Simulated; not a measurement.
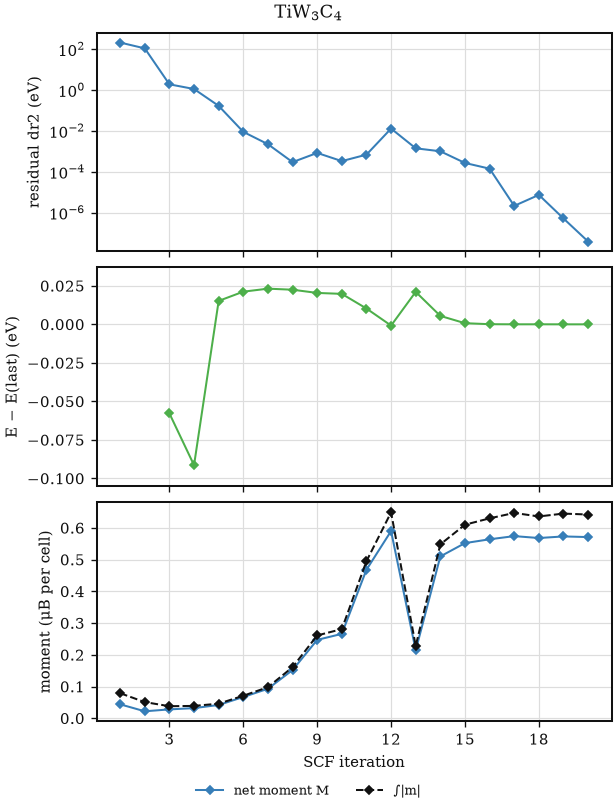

The plot shows the SCF iterations of a calculation: density residual dr2, Harris–Foulkes energy less its last value, magnetic moments. dr2 is the charge part; the magnetisation has a residual of its own. The first two energies lie far off the scale and aren't drawn.

TiW₃C₄ (8 atoms in the cell), run with an electronic-structure code.

```
crystal:
  lattice:
    - [2.9395308286, 0.0, 0.0]
    - [-1.4697654143, 2.5457083727, 0.0]
    - [0.0, 0.0, 11.3034753131]
  atoms:
    - { symbol: Ti, position: [0.0, 0.0, 0.5], spin: 0.34 }
    - { symbol: W, position: [0.0, 0.0, 0.7476040137] }
    - { symbol: W, position: [0.0, 0.0, 0.0] }
    - { symbol: W, position: [0.0, 0.0, 0.2523959863] }
    - { symbol: C, position: [0.6666666667, 0.3333333333, 0.8755035848] }
    - { symbol: C, position: [0.6666666667, 0.3333333333, 0.1244964152] }
    - { symbol: C, position: [0.6666666667, 0.3333333333, 0.3712210026] }
    - { symbol: C, position: [0.6666666667, 0.3333333333, 0.6287789974] }
kpoints:
  mp_grid: { grid: [12, 12, 4] }
hamiltonian:
  xc: pbe
  dispersion: d4
  pseudopotentials: { kind: paw, source: dft }
scf:
  occupations: { method: gaussian, width: 0.1 }
output:
  forces: true
  eigenvalues: true
  stress: true
magnetization:
  spin_polarized: true
```

Run as:
```bash
dft run input.yaml --threads 1 --pin off --max-ram 2560MiB --backend cpu --events-out ev --progress --plain --runs-dir out
```

**Did the calculation converge?**

It was still iterating, at step 20, when the time limit ended it. The residual is still falling at the last step (down to 4 × 10⁻⁸). From the first spectrum the program read the system as a metal and chose the Kerker preconditioner.

**What is the residual at the start and at the end?**

It starts near 200 and ends near 4 × 10⁻⁸ eV.

**What happens to the magnetisation?**

The net moment goes from 0.04 to 0.57 μB per cell, though in an unconverged run this needn't be final.

The run behind this (8 atoms in its input) was stopped at its time limit after 5.1 min of wall time on one thread of Arm Neoverse V2, with a peak memory of 1.3 GiB. The host was shared, and the program was a development build.
